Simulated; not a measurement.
## Geometry relaxation, with input and output: Ta

Ta (Im-3m, 1 atom in the cell), set up with DFT, r2SCAN, plane waves, PAW.

The structure was built on a prototype by a generator; it need not be a known phase.

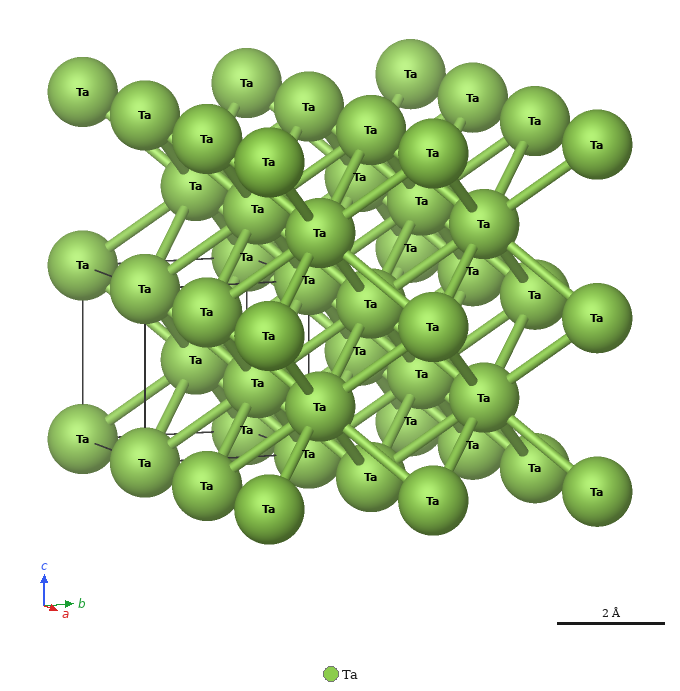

Fig. 1: The input geometry (ball-and-stick view of the cell 2 times as large as that of the calculation, set on its symmetry axes, repeated 3 × 2 × 2, seen slightly off an axis). Near neighbours in the crystal (not all of them lie inside the picture): Ta has 8 Ta at 2.86 Å.

**Input file**
```yaml
crystal:
  lattice:
    - [-1.6515748661, 1.6515748661, 1.6515748661]
    - [1.6515748661, -1.6515748661, 1.6515748661]
    - [1.6515748661, 1.6515748661, -1.6515748661]
  atoms:
    - { symbol: Ta, position: [0.0, 0.0, 0.0] }
kpoints:
  mp_grid: { grid: [18, 18, 18] }
scf:
  occupations: { method: fermi_dirac, width: 0.1 }
  max_iter: [1, 2]
hamiltonian:
  xc: r2scan
  pseudopotentials: { kind: paw }
output:
  forces: true
  stress: true
relax:
  f_tol: 0.005
  max_steps: 40
  cell: {}
```

Hardware: 2 threads of Intel Xeon (Sapphire Rapids), 32 GiB of memory available, shared host.

Run as:
```bash
dft run input.yaml --threads 2 --pin off --max-ram 4096MiB --backend cpu --events-out ev --progress --plain --runs-dir out
```

**Log**
```
Error: YAML parse error: error: line 12 column 13: expected string scalar
  --> <input>:12:13
   |
10 | scf:
11 |   occupations: { method: fermi_dirac, width: 0.1 }
12 |   max_iter: [1, 2]
   |             ^ expected string scalar
13 | hamiltonian:
14 |   xc: r2scan
   |
```

**What the run reported**

- outcome: refused by the program
- space group (tolerance 0.01 Å): Im-3m (229)

**What went wrong**

This input holds a deliberate fault: a value of the wrong type. The program refused the input: “YAML parse error: error: line 12 column 13: expected string scalar --> <input>:12:13 | 10 | scf: 11 | occupations: { method: fermi_dirac, width: 0.1 } 12 | max_iter: [1, 2] | ^ expected string scalar 13 | hamiltonian: 14 | xc: r2scan |”

Cost: the run behind this lasted 0.02 s of wall time on 2 threads of Intel Xeon Platinum 8488C (Sapphire Rapids). The machine was shared, so the time is rough. The program was a development build.
